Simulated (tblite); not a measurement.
# Run report: Si3N3H10O (charge +1), geometry relaxation (part 1 of 2)

Si3N3H10O, charge +1, computed with GFN2-xTB geometry optimisation, gas phase (tblite 0.8.0).

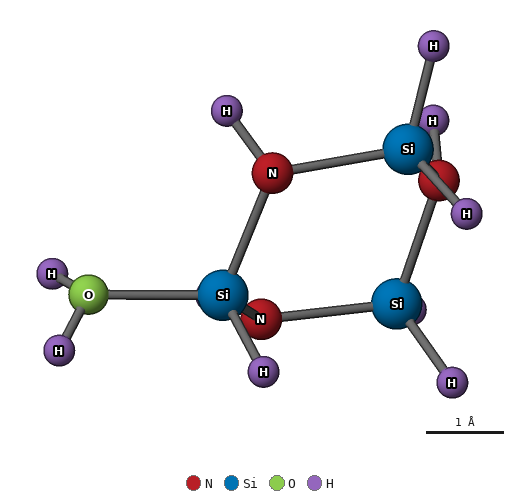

**Figure 1.** The structure as given in the input (ball-and-stick view, seen at a tilt).

Input
```
{"job": {"kind": "relax", "xc": "GFN2-xTB", "basis": "xTB"}, "charge": 1, "multiplicity": 1}
N     -0.907895    -0.907202    -0.408028
Si     0.773814    -1.553422    -0.707561
N      1.953095    -0.172383    -0.640551
Si     1.859605     0.929997     0.820899
N      0.125037     1.445995     1.055417
Si    -1.129326     0.149598     1.068187
O     -2.736082     0.881682     1.052194
H     -1.442463    -0.639730    -1.239827
H      1.089132    -2.495671     0.310614
H      0.817528    -2.168060    -1.974425
H      2.144960     0.300510    -1.539629
H      2.710990     2.046429     0.623280
H      2.295738     0.198628     1.959349
H     -0.119523     2.318985     0.577618
H     -0.972226    -0.631488     2.228382
H     -3.119803     1.031482     0.191463
H     -3.338595     0.572885     1.741949
```

The first line tells a small driver script what to run in tblite; the rest is the geometry in Å.

Launch command:
```bash
OMP_NUM_THREADS=1 python <driver script> task.json out
```

The program's output
```
step      E/eV     max force
  0    -621.19971    4.784
  1    -621.73639    2.520
  2    -621.95369    1.105
  3    -622.01768    0.791
  4    -622.13817    0.518
  5    -622.15851    0.347
  6    -622.18734    0.367
  7    -622.20340    0.312
  8    -622.22252    0.324
  9    -622.23393    0.257
 10    -622.24649    0.280
 11    -622.25757    0.333
 12    -622.27106    0.314
 13    -622.28488    0.267
 14    -622.29399    0.182
 15    -622.29883    0.162
 16    -622.30354    0.178
 17    -622.30989    0.214
 18    -622.31821    0.266
 19    -622.32677    0.230
 20    -622.33480    0.195
 21    -622.34350    0.283
 22    -622.35642    0.371
 23    -622.37189    0.662
 24    -622.38734    0.481
 25    -622.40276    0.566
 26    -622.41773    0.458
 27    -622.43169    0.316
 28    -622.44711    0.665
 29    -622.46214    0.388
 30    -622.47884    0.349
 31    -622.48878    0.242
 32    -622.49527    0.356
 33    -622.50490    0.337
 34    -622.51160    0.619
 35    -622.51956    0.232
 36    -622.52526    0.143
 37    -622.53142    0.216
 38    -622.53751    0.205
 39    -622.54433    0.176
 40    -622.55018    0.254
 41    -622.55478    0.203
 42    -622.55943    0.247
 43    -622.56652    0.258
 44    -622.57721    0.218
 45    -622.58413    0.175
 46    -622.58995    0.136
 47    -622.59359    0.144
 48    -622.59655    0.187
 49    -622.60050    0.184
 50    -622.60604    0.208
 51    -622.61237    0.257
 52    -622.61723    0.147
 53    -622.62025    0.115
 54    -622.62176    0.099
 55    -622.62482    0.129
 56    -622.62803    0.169
 57    -622.63143    0.163
 58    -622.63423    0.123
 59    -622.63648    0.091
 60    -622.63814    0.077
 61    -622.63997    0.079
 62    -622.64212    0.121
 63    -622.64488    0.143
 64    -622.64618    0.107
 65    -622.64825    0.080
 66    -622.64911    0.077
 67    -622.65038    0.078
 68    -622.65128    0.078
 69    -622.65223    0.052
 70    -622.65291    0.083
 71    -622.65353    0.082
 72    -622.65418    0.075
 73    -622.65502    0.066
 74    -622.65551    0.048
 75    -622.65585    0.040
 76    -622.65610    0.046
 77    -622.65649    0.075
 78    -622.65719    0.096
 79    -622.65806    0.089
 80    -622.65862    0.050
 81    -622.65887    0.070
 82    -622.65910    0.041
 83    -622.65951    0.049
 84    -622.66004    0.099
 85    -622.66071    0.113
 86    -622.66132    0.118
 87    -622.66185    0.062
 88    -622.66235    0.053
 89    -622.66287    0.051
 90    -622.66322    0.048
 91    -622.66359    0.076
 92    -622.66393    0.065
 93    -622.66470    0.058
 94    -622.66522    0.077
 95    -622.66594    0.080
 96    -622.66658    0.073
 97    -622.66711    0.071
 98    -622.66763    0.064
 99    -622.66797    0.047
100    -622.66820    0.039
101    -622.66839    0.038
102    -622.66867    0.049
103    -622.66904    0.072
104    -622.66949    0.090
105    -622.66994    0.093
106    -622.67039    0.057
107    -622.67067    0.071
108    -622.67083    0.083
109    -622.67104    0.035
110    -622.67127    0.038
111    -622.67157    0.067
112    -622.67200    0.063
113    -622.67248    0.062
114    -622.67279    0.048
115    -622.67292    0.050
116    -622.67305    0.031
117    -622.67320    0.037
118    -622.67346    0.031
119    -622.67360    0.027
120    -622.67376    0.028
121    -622.67387    0.029
122    -622.67398    0.032
123    -622.67410    0.023
124    -622.67422    0.030
125    -622.67434    0.035
126    -622.67445    0.034
127    -622.67454    0.041
128    -622.67463    0.025
129    -622.67470    0.015
130    -622.67474    0.012
131    -622.67477    0.019
132    -622.67481    0.023
133    -622.67487    0.022
134    -622.67494    0.023
135    -622.67499    0.020
136    -622.67502    0.012
137    -622.67505    0.011
138    -622.67507    0.010
139    -622.67509    0.010
140    -622.67512    0.011
141    -622.67514    0.012
142    -622.67516    0.014
143    -622.67519    0.015
144    -622.67521    0.014
145    -622.67523    0.010
146    -622.67524    0.008
```

Trajectory as extended XYZ (Å, eV, eV/Å), 26 frames, from step=0 to step=146
```
17
Properties=species:S:1:pos:R:3:forces:R:3 step=0 energy=-621.19971
N    -0.9079   -0.9072   -0.4080   -0.2690   1.4590   1.6290
Si    0.7738   -1.5534   -0.7076    0.3960   2.2290   0.3370
N     1.9531   -0.1724   -0.6406   -1.3730   0.2480   0.8930
Si    1.8596    0.9300    0.8209   -0.8570  -1.0960  -1.8320
N     0.1250    1.4460    1.0554   -1.2490  -1.2690  -0.3440
Si   -1.1293    0.1496    1.0682    3.7270   0.0610  -2.9990
O    -2.7361    0.8817    1.0522    0.2770  -0.0220   0.4810
H    -1.4425   -0.6397   -1.2398    0.4020  -0.3280   0.3980
H     1.0891   -2.4957    0.3106    0.0100  -0.2370   0.7260
H     0.8175   -2.1681   -1.9744   -0.1550  -0.2020  -1.0750
H     2.1450    0.3005   -1.5396   -0.1490  -0.4950   0.8830
H     2.7110    2.0464    0.6233    0.1920   0.8100  -0.3250
H     2.2957    0.1986    1.9593   -0.1170  -0.5250   0.5990
H    -0.1195    2.3190    0.5776    0.2190  -0.4470   0.4000
H    -0.9722   -0.6315    2.2284   -0.3410  -0.3470   0.7710
H    -3.1198    1.0315    0.1915   -0.4950   0.1050  -0.4450
H    -3.3386    0.5729    1.7419   -0.2160   0.0570  -0.0960
17
Properties=species:S:1:pos:R:3:forces:R:3 step=6 energy=-622.18734
N    -0.8552   -0.8728   -0.3929   -0.0750  -0.1320   0.0400
Si    0.7781   -1.5202   -0.7155    0.0080   0.1410   0.0390
N     1.8147   -0.1404   -0.5883    0.1420  -0.0450  -0.0470
Si    1.8649    0.9148    0.7839   -0.0930  -0.0340  -0.0970
N     0.1629    1.4059    1.0019    0.0190   0.0180   0.1370
Si   -0.9093    0.1005    0.9929   -0.2280  -0.0340   0.1360
O    -2.6941    0.8744    1.0395    0.0180  -0.0440  -0.0490
H    -1.4231   -0.6902   -1.2029   -0.0650  -0.1230  -0.0240
H     1.0615   -2.4433    0.3581   -0.0190  -0.0540   0.2430
H     0.7802   -2.1092   -2.0252   -0.0670   0.0470  -0.3580
H     2.1534    0.2440   -1.4543    0.1500  -0.0700  -0.0110
H     2.6587    2.0915    0.5627    0.0390   0.2910  -0.2000
H     2.2276    0.1596    1.9604   -0.0700  -0.1660   0.1740
H    -0.1045    2.3039    0.6389    0.0320   0.1600   0.1270
H    -1.0234   -0.6228    2.2433   -0.0230   0.0320  -0.0390
H    -3.1590    1.0322    0.2087    0.0450   0.0320  -0.0870
H    -3.3293    0.5805    1.7082    0.1870  -0.0210   0.0160
17
Properties=species:S:1:pos:R:3:forces:R:3 step=12 energy=-622.27106
N    -0.8633   -0.9068   -0.3695   -0.0010   0.0440  -0.0040
Si    0.7743   -1.5195   -0.7244    0.1750  -0.0750  -0.0100
N     1.8398   -0.1537   -0.5852   -0.0560  -0.0060   0.0150
Si    1.8611    0.9270    0.7773    0.1730  -0.1110  -0.0460
N     0.1626    1.3992    1.0279   -0.0680   0.0200  -0.0280
Si   -0.9233    0.1004    0.9948   -0.0220   0.1330  -0.2150
O    -2.6631    0.8595    1.0000    0.1050   0.0310  -0.0520
H    -1.4423   -0.7659   -1.1804   -0.1000  -0.0600   0.0350
H     1.0335   -2.4095    0.4127   -0.0310   0.0930  -0.2420
H     0.7418   -2.0281   -2.0989   -0.0050   0.1400   0.2810
H     2.2354    0.1958   -1.4437    0.0900  -0.0760   0.0690
H     2.6073    2.1477    0.4729   -0.1640  -0.2090   0.0270
H     2.1659    0.1265    1.9682    0.0040   0.1800  -0.1710
H    -0.0816    2.3316    0.7380   -0.0670   0.0220   0.1350
H    -1.0504   -0.6097    2.2382   -0.0360  -0.1100   0.2100
H    -3.1439    1.0435    0.1809    0.0190  -0.0330   0.0580
H    -3.2497    0.5702    1.7105   -0.0180   0.0180  -0.0610
17
Properties=species:S:1:pos:R:3:forces:R:3 step=18 energy=-622.31821
N    -0.8606   -0.9051   -0.3696   -0.0420   0.0970   0.0300
Si    0.7798   -1.5034   -0.7224   -0.1770  -0.0890  -0.0520
N     1.8536   -0.1624   -0.5936    0.0230   0.0280   0.0240
Si    1.8509    0.9157    0.7515   -0.0820   0.2000   0.1560
N     0.1549    1.3977    1.0177   -0.0650  -0.0360  -0.0740
Si   -0.9364    0.1044    0.9909    0.1270  -0.0590   0.0630
O    -2.6196    0.8689    0.9727   -0.1550   0.0750   0.0350
H    -1.5002   -0.8518   -1.1472    0.0360  -0.0580   0.1170
H     1.0238   -2.4039    0.3904    0.0390  -0.0920  -0.0200
H     0.7206   -1.9468   -2.0958    0.0210  -0.0900  -0.1310
H     2.3420    0.1307   -1.4200    0.0940  -0.0310  -0.0560
H     2.5412    2.1414    0.4130    0.0710   0.0550  -0.0100
H     2.1576    0.1527    1.9536    0.0760   0.0500  -0.0110
H    -0.0976    2.3635    0.8728    0.0190  -0.1420   0.1120
H    -1.0778   -0.6093    2.2561    0.0070   0.0700  -0.1370
H    -3.1246    1.0398    0.1676    0.0620   0.0230  -0.1360
H    -3.2035    0.5762    1.6816   -0.0550  -0.0020   0.0930
17
Properties=species:S:1:pos:R:3:forces:R:3 step=24 energy=-622.38734
N    -0.8512   -0.8452   -0.3838    0.2750  -0.1830   0.0040
Si    0.7614   -1.5054   -0.7791    0.1060   0.3130   0.0620
N     1.8290   -0.1439   -0.5957   -0.1330  -0.1260   0.0620
Si    1.8441    0.9848    0.7288   -0.0870  -0.2350  -0.4070
N     0.1258    1.3997    0.9297    0.2140  -0.2020   0.0370
Si   -0.9335    0.0967    1.0106   -0.2660   0.0990  -0.0400
O    -2.6604    0.9572    0.9716    0.2660  -0.1980  -0.0960
H    -1.6082   -1.0272   -1.0115   -0.1160  -0.1240  -0.0750
H     1.0431   -2.4898    0.2673   -0.0720   0.0100  -0.1030
H     0.7115   -1.9294   -2.1657   -0.0370   0.0060  -0.0060
H     2.5255   -0.0296   -1.3162   -0.0600   0.0130   0.1630
H     2.5249    2.1939    0.3402    0.0680   0.1960  -0.0350
H     2.2523    0.2750    1.9323    0.0230   0.0470   0.1230
H    -0.1444    2.3261    1.1842    0.0560   0.3140   0.1480
H    -1.1199   -0.6068    2.2627   -0.0570  -0.0450   0.1230
H    -3.0461    1.0357    0.0807   -0.0910  -0.0440   0.4700
H    -3.2500    0.6163    1.6633   -0.0870   0.1590  -0.4320
17
Properties=species:S:1:pos:R:3:forces:R:3 step=30 energy=-622.47884
N    -0.8414   -0.8448   -0.3818   -0.1070   0.0390  -0.1340
Si    0.7499   -1.4879   -0.8386   -0.0030   0.0740   0.1340
N     1.8131   -0.1443   -0.5972    0.0070   0.0410  -0.0460
Si    1.8383    1.0390    0.6684   -0.0680  -0.1090   0.0330
N     0.1135    1.4091    0.9232    0.0550   0.0680   0.1320
Si   -0.9584    0.1084    1.0061    0.1350  -0.0600   0.0690
O    -2.6275    0.9617    0.9526   -0.2110  -0.1030  -0.2580
H    -1.6442   -1.1968   -0.8758    0.0870  -0.0750   0.0380
H     1.0235   -2.5250    0.1530    0.0050  -0.1050  -0.0310
H     0.6834   -1.8919   -2.2306   -0.0400   0.0630  -0.0330
H     2.6385   -0.1617   -1.1735   -0.0090   0.0240   0.0190
H     2.5003    2.2683    0.2615   -0.0890  -0.0370  -0.0290
H     2.2933    0.3938    1.9058    0.0350   0.1250  -0.0140
H    -0.1001    2.2554    1.4323    0.1380  -0.0730  -0.0980
H    -1.1708   -0.5920    2.2611   -0.0580  -0.0060   0.0940
H    -3.0107    1.0451    0.0637    0.0830   0.0980   0.1530
H    -3.2966    0.6719    1.5891    0.0390   0.0380  -0.0290
17
Properties=species:S:1:pos:R:3:forces:R:3 step=36 energy=-622.52526
N    -0.8523   -0.8230   -0.3996    0.0870   0.0250   0.0470
Si    0.7367   -1.4709   -0.8685   -0.0160   0.0110   0.0100
N     1.8107   -0.1382   -0.6076   -0.0010  -0.0570   0.0630
Si    1.8310    1.0690    0.6325    0.0060  -0.0280   0.0440
N     0.1177    1.4024    0.9624   -0.0030  -0.1350   0.0480
Si   -0.9521    0.0936    1.0208   -0.0800   0.0080   0.0130
O    -2.6379    0.9261    0.9075   -0.0110  -0.0060  -0.0550
H    -1.6371   -1.3469   -0.7555    0.0690   0.0530   0.0840
H     1.0074   -2.5808    0.0494    0.0120  -0.0050  -0.0280
H     0.6476   -1.8336   -2.2741   -0.0230   0.0860  -0.0090
H     2.7050   -0.2486   -1.0590   -0.0470   0.0160  -0.0470
H     2.4450    2.3073    0.1894   -0.0570   0.0310  -0.0920
H     2.3445    0.5247    1.8879    0.1230  -0.0170   0.0680
H    -0.0192    2.1854    1.5850   -0.0550  -0.0490  -0.1150
H    -1.2252   -0.5780    2.2838    0.0000   0.0060   0.0080
H    -2.9827    1.1012    0.0212    0.0010   0.0580   0.0150
H    -3.3352    0.7188    1.5437   -0.0050   0.0040  -0.0550
17
Properties=species:S:1:pos:R:3:forces:R:3 step=42 energy=-622.55943
N    -0.8407   -0.7987   -0.3881   -0.0460  -0.2370   0.0510
Si    0.7347   -1.4605   -0.8675    0.0280  -0.0160  -0.1160
N     1.8291   -0.1555   -0.5807    0.0260  -0.0930   0.0780
Si    1.8427    1.0588    0.6499    0.1260   0.0350  -0.0820
N     0.1348    1.3369    1.0125    0.0170   0.0700   0.0070
Si   -0.9830    0.0776    1.0496    0.0940  -0.0650  -0.0060
O    -2.6479    0.8841    0.8522    0.0070   0.0380   0.0960
H    -1.5984   -1.4042   -0.6640   -0.0200   0.0430  -0.0210
H     1.0048   -2.6207   -0.0127   -0.0090   0.0280  -0.0230
H     0.6115   -1.7382   -2.2920    0.0020   0.0340   0.0110
H     2.7155   -0.2696   -1.0462   -0.0240   0.0370  -0.0040
H     2.3565    2.3076    0.1086   -0.0160   0.0210  -0.0090
H     2.4368    0.5933    1.9026    0.0780  -0.0170   0.0120
H    -0.0015    2.1469    1.5904   -0.1090   0.0960   0.0510
H    -1.2660   -0.5722    2.3166   -0.1000  -0.0220   0.0420
H    -2.9731    1.1794   -0.0070    0.0330   0.0420  -0.1110
H    -3.3521    0.7432    1.4952   -0.0870   0.0070   0.0230
17
Properties=species:S:1:pos:R:3:forces:R:3 step=48 energy=-622.59655
N    -0.8374   -0.8712   -0.3257   -0.0050   0.0190   0.0910
Si    0.7317   -1.4508   -0.9123    0.0490  -0.0520   0.0360
N     1.8695   -0.2149   -0.5059   -0.0950   0.0570   0.0640
Si    1.8704    1.0832    0.6425   -0.0240   0.0160   0.0280
N     0.1580    1.3010    1.0804    0.0360  -0.1380  -0.0480
Si   -0.9665    0.0436    1.0881   -0.0790   0.0040   0.0170
O    -2.6695    0.8852    0.8076    0.0360   0.0470   0.0310
H    -1.5886   -1.5103   -0.5314   -0.0150  -0.0050  -0.0810
H     1.0001   -2.6657   -0.1471    0.0650  -0.1020  -0.0120
H     0.5694   -1.6137   -2.3483    0.0030   0.0450  -0.0490
H     2.7494   -0.3226   -0.9840    0.0150   0.0130   0.0110
H     2.2509    2.3354   -0.0046    0.0040  -0.0270   0.0370
H     2.5907    0.7179    1.8744   -0.0830   0.0520  -0.1600
H    -0.0186    2.0876    1.6818    0.0570   0.0910   0.0160
H    -1.3718   -0.5595    2.3427   -0.0250  -0.0190   0.0510
H    -2.9125    1.2667   -0.0471    0.0430  -0.0130   0.0150
H    -3.4210    0.7963    1.4081    0.0180   0.0130  -0.0470
17
Properties=species:S:1:pos:R:3:forces:R:3 step=54 energy=-622.62176
N    -0.8248   -0.9516   -0.2398   -0.0240  -0.0140   0.0300
Si    0.7334   -1.4652   -0.9271   -0.0380  -0.0180   0.0430
N     1.8737   -0.2632   -0.4348    0.0150   0.0180  -0.0860
Si    1.8584    1.1037    0.6217   -0.0510   0.0180  -0.0020
N     0.1696    1.2358    1.1537   -0.0410   0.0560   0.0150
Si   -0.9868    0.0043    1.1446    0.0360  -0.0180   0.0240
O    -2.6686    0.9199    0.7814    0.0320   0.0590  -0.0030
H    -1.5724   -1.5962   -0.4538    0.0640   0.0630  -0.0100
H     1.0354   -2.7536   -0.3016    0.0400  -0.0030  -0.0510
H     0.5388   -1.4632   -2.3748   -0.0170   0.0000   0.0350
H     2.7607   -0.3517   -0.9065   -0.0230  -0.0730   0.0180
H     2.1537    2.3448   -0.0848   -0.0460   0.0470  -0.0420
H     2.7064    0.8616    1.7844   -0.0210  -0.0290   0.0790
H     0.0110    2.0442    1.7372   -0.0200  -0.0940  -0.0240
H    -1.4825   -0.5506    2.3898    0.0180   0.0120  -0.0020
H    -2.8241    1.3400   -0.0745    0.0400  -0.0040  -0.0190
H    -3.4778    0.8493    1.3043    0.0370  -0.0210  -0.0050
17
Properties=species:S:1:pos:R:3:forces:R:3 step=60 energy=-622.63814
N    -0.8118   -0.9990   -0.1804    0.0370   0.0020  -0.0350
Si    0.7294   -1.4725   -0.9260    0.0120   0.0350  -0.0190
N     1.8658   -0.2641   -0.4366   -0.0070  -0.0340   0.0630
Si    1.8385    1.1259    0.5944    0.0020  -0.0170  -0.0210
N     0.1619    1.2215    1.1742   -0.0050  -0.0080   0.0240
Si   -0.9843   -0.0171    1.1830   -0.0260   0.0080  -0.0300
O    -2.6260    0.9783    0.7767    0.0050   0.0420  -0.0250
H    -1.5624   -1.6239   -0.4299   -0.0050   0.0210   0.0500
H     1.0758   -2.7955   -0.3993    0.0000   0.0740  -0.0230
H     0.5052   -1.3824   -2.3667   -0.0480  -0.0490  -0.0060
H     2.7747   -0.4249   -0.8416    0.0160   0.0260   0.0170
H     2.0675    2.3674   -0.1464   -0.0340  -0.0490   0.0220
H     2.7034    0.9163    1.7570   -0.0310   0.0100  -0.0190
H     0.0113    1.9971    1.8010    0.0060  -0.0160  -0.0200
H    -1.5288   -0.5416    2.4186    0.0340  -0.0060   0.0160
H    -2.7530    1.3610   -0.1021    0.0450  -0.0160   0.0240
H    -3.4632    0.8617    1.2434    0.0010  -0.0230  -0.0180
```
